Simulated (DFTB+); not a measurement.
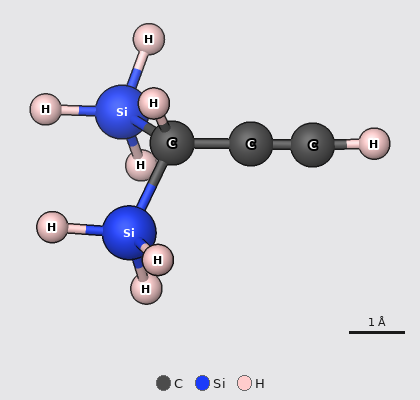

*The input geometry (ball-and-stick view, seen at a tilt).*

Bond lengths as drawn: C–C 1.14 to 1.45 Å, C–H 1.10 to 1.14 Å, C–Si 1.87 to 1.96 Å and H–Si 1.41 to 1.54 Å.

## Energy and gradient calculation, with input and output: C3H8Si2

System: C3H8Si2.
Method: GFN1-xTB, R-SCC, dispersion built in (DFTB+ 25.1).

The geometry: force field.

**Input (dftb_in.hsd)**
```
# GFN1-XTB energy and gradient
Geometry = {
  TypeNames = {
    "C" "Si" "H"
  }
  TypesAndCoordinates [Angstrom] = {
    1 -2.113500 1.613000 -0.003100
    1 -1.172900 1.011800 -0.227100
    1 0.020500 0.234400 -0.518000
    2 1.497000 0.520400 0.732400
    2 -0.210900 -1.623400 -0.495200
    3 -3.042900 2.245100 0.170100
    3 0.450700 0.516300 -1.492700
    3 1.831200 1.966100 0.769500
    3 2.659300 -0.214000 0.398700
    3 1.030300 0.107900 2.135500
    3 -0.680900 -2.101000 0.872700
    3 -1.225400 -1.990400 -1.460500
    3 0.977800 -2.320900 -0.867400
  }
}

Hamiltonian = xTB {
  Method = "GFN1-xTB"
  Charge = 0
  MaxSCCIterations = 100
  Mixer = DIIS {}
}

Analysis = {
  PrintForces = Yes
}

Options = {
  WriteResultsTag = Yes
}

ParserOptions = {
  ParserVersion = 14
}
```

Launched with:
```bash
dftb+ > dftb.out
```

**What the program printed**
```
|  DFTB+ development version (commit: a23bfb2)

Reading input file 'dftb_in.hsd'
Parser version: 14

--------------------------------------------------------------------------------

Processed input in HSD format written to 'dftb_pin.hsd'

Starting initialization...
--------------------------------------------------------------------------------
OpenMP threads:              1
Chosen random seed:          572388018
Current stacksize:           unlimited
Mode:                        Static calculation
Self consistent charges:     Yes
SCC-tolerance:                 0.100000E-04
Max. scc iterations:                    100
Shell resolved Hubbard:      Yes
Spin polarisation:           No
Nr. of up electrons:            14.000000
Nr. of down electrons:          14.000000
Periodic boundaries:         No
Electronic solver:           Relatively robust
Mixer:                       DIIS mixer
Mixing parameter:                  0.200000
Nr. of chrg. vectors to mix:              6
Max. SCC-cycles:                        100
tblite library version:      0.3.0
-> parametrization:          GFN1-xTB
-> repulsion:                Yes
-> dispersion:               Yes
-> halogen bonding:          Yes
-> electrostatics:           Yes
   -> isotropic:             Yes
   -> anisotropic:           No
   -> third-order:           Yes
Electronic temperature:              0.950045E-03 H      0.258520E-01 eV
Initial charges:             Set automatically (system chrg:   0.000E+00)
Included shells:             C:  s, p
                            Si:  s, p, d
                             H:  s, s2
Extra options:
                             Mulliken analysis
                             Force calculation
Force type                   original

--------------------------------------------------------------------------------

***  Geometry step: 0

 iSCC Total electronic   Diff electronic      SCC error
    1   -0.14528369E+02    0.00000000E+00    0.11977606E+01
    2   -0.14432256E+02   -0.14528369E+02    0.59447390E+00
    3   -0.14459949E+02    0.96112487E-01    0.55135133E+00
    4   -0.14534434E+02   -0.27692678E-01    0.26588250E+00
    5   -0.14536644E+02   -0.74485518E-01    0.19175693E+00
    6   -0.14549559E+02   -0.22093377E-02    0.87483029E-01
    7   -0.14548841E+02   -0.12915609E-01    0.92876201E-01
    8   -0.14547497E+02    0.71814244E-03    0.10769797E+00
    9   -0.14550107E+02    0.13440342E-02    0.23707951E-01
   10   -0.14550219E+02   -0.26103791E-02    0.16322928E-02
   11   -0.14550220E+02   -0.11195410E-03    0.94635100E-03
   12   -0.14550220E+02   -0.32173154E-06    0.25099576E-03
   13   -0.14550220E+02   -0.37326138E-06    0.12513312E-03
   14   -0.14550220E+02   -0.36244696E-08    0.35433266E-04
   15   -0.14550220E+02   -0.83578779E-08    0.54425148E-05

Total Energy:                      -14.2746643269 H         -388.4334 eV
Extrapolated to 0K:                -14.2746643269 H         -388.4334 eV
Total Mermin free energy:          -14.2746643269 H         -388.4334 eV
Force related energy:              -14.2746643269 H         -388.4334 eV

--------------------------------------------------------------------------------
--------------------------------------------------------------------------------
SCC                                    +       0.01 ( 63.8%)       0.03 ( 76.5%)
--------------------------------------------------------------------------------
Missing                                +       0.01 ( 36.2%)       0.01 ( 23.5%)
Total                                  =       0.02 (100.0%)       0.03 (100.0%)
--------------------------------------------------------------------------------
```

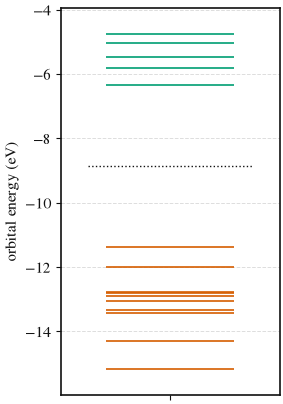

*Orbital energies near the frontier; the dotted line parts filled from empty levels, and levels within 0.02 eV of each other stand side by side.*

Highest filled −11.38 eV, lowest empty −6.35 eV, 5.03 eV apart.

**Results in brief**

- outcome: converged
- Mermin free energy: −14.274664 hartree
- basis functions: 46
- largest force: 10.983 eV/Å
- HOMO: −11.38 eV
- LUMO: −6.35 eV
- dipole moment: 1.57 D
- hardware: 1 thread of Intel Xeon (Sapphire Rapids), 64 GiB of memory available, shared host
- peak memory: 0.073 GiB

**Remarks**

Settings chosen away from the usual ones: mixer.

Run time: the DFTB+ run behind this (13 atoms in its input) took 0.06 s of wall time on one thread of Intel Xeon Platinum 8488C (Sapphire Rapids). The machine was shared with other jobs.
